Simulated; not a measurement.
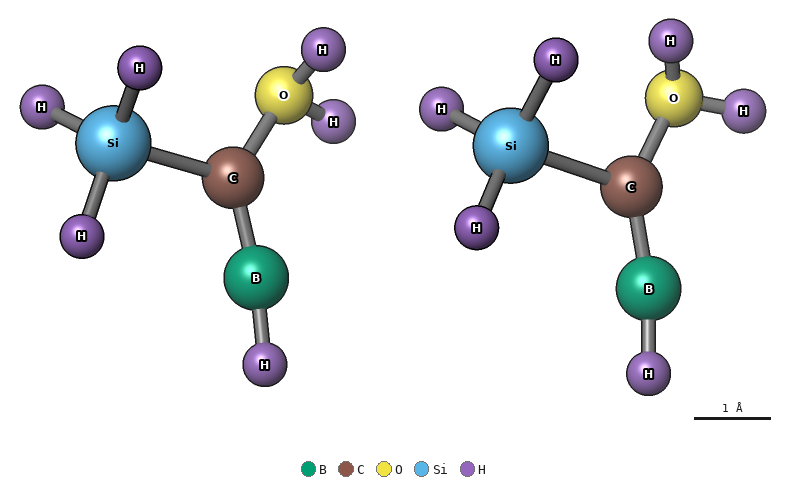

Two geometries of CH$_{6}$BOSi (charge +1), drawn at one scale. One is the start of a relaxation, the other its converged end. Style: ball-and-stick. Shown at a tilt.

These are results of RKS PBE0-D4/STO-3G, not measurements. Settings: no spin polarisation; force threshold 0.015 eV/Å; at most 40 steps.

Q: Which geometry has the lower energy?

A: The left one is the relaxed one. The run was meant to prepare an end point of a later path (torsion) calculation, from a guessed geometry; whether the relaxed structure still is that end point isn't judged here. Over 12 accepted moves (15 points after the start) the energy falls by 0.299 eV. The largest force component goes from 2.2 to 0.0048 eV/Å. The line search rejected the trial steps at points 4, 7, 14 of the run, counted from 0. An H atom moves most after the best rigid fit: 0.62 Å. Largest moves by element: H 0.62 Å, B 0.19 Å, C 0.17 Å, Si 0.07 Å, O 0.05 Å. Near-neighbour distances that change, for instance: C–Si 1.969 → 1.887 Å, H–O 0.983 → 1.020 Å, H–Si 1.478 → 1.445 Å, B–H 1.142 → 1.166 Å. Bond angles that change, for instance: C–Si–H 97.6° → 106.8°, B–C–O 137.2° → 129.3°, O–C–Si 108.6° → 116.3°. Among other motions, groups turn about C–O by about 35°. The run took roughly 30 core-seconds on a shared host.

Limits of the set-up: STO-3G is a minimal basis, so the numbers are rough.
